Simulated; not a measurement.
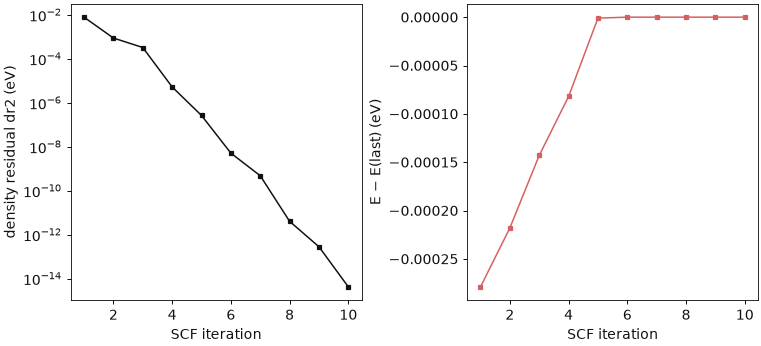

The plot shows the SCF iterations of a calculation: density residual dr2, Harris–Foulkes energy less its last value. The starting density is a sum of atomic densities corrected by a trained network.

Si$_{3}$Ag (4 atoms in the cell), run with an electronic-structure code.

```
crystal:
  lattice:
    - [4.0244878342, 0.0, 0.0]
    - [0.0, 4.0244878342, 0.0]
    - [0.0, 0.0, 4.0244878342]
  atoms:
    - { symbol: Si, position: [0.0, 0.5, 0.5] }
    - { symbol: Si, position: [0.5, 0.0, 0.5] }
    - { symbol: Si, position: [0.5, 0.5, 0.0] }
    - { symbol: Ag, position: [0.0, 0.0, 0.0] }
basis:
  ecutwfc: 420
kpoints:
  mp_grid: { grid: [12, 12, 12] }
hamiltonian:
  xc: pbe
scf:
  occupations: { method: gaussian, width: 0.1 }
  convergence: { dr2_threshold: 1.0e-14 }
  max_iter: 60
output:
  forces: true
  eigenvalues: true
  stress: true
```

Command:
```bash
dft run input.yaml --threads 1 --pin off --max-ram 2560MiB --backend cpu --events-out ev --progress --plain --runs-dir out
```

> Was self-consistency reached?

Converged, in 10 iterations. The residual falls at every step. From the first spectrum the program read the system as a metal and chose the Kerker preconditioner.

> What is the residual at the start and at the end?

It starts near 8 × 10⁻³ and ends near 4 × 10⁻¹⁵ eV.

> Is anything amiss with this input?

The input holds an odd setting (a threshold meant to be out of reach), but it does no harm here.

Time and hardware: the run behind this (4 atoms in its input) took 6.5 s of wall time on one thread of Arm Neoverse V2, with a peak memory of 0.36 GiB. The host was shared, and the program was a development build.
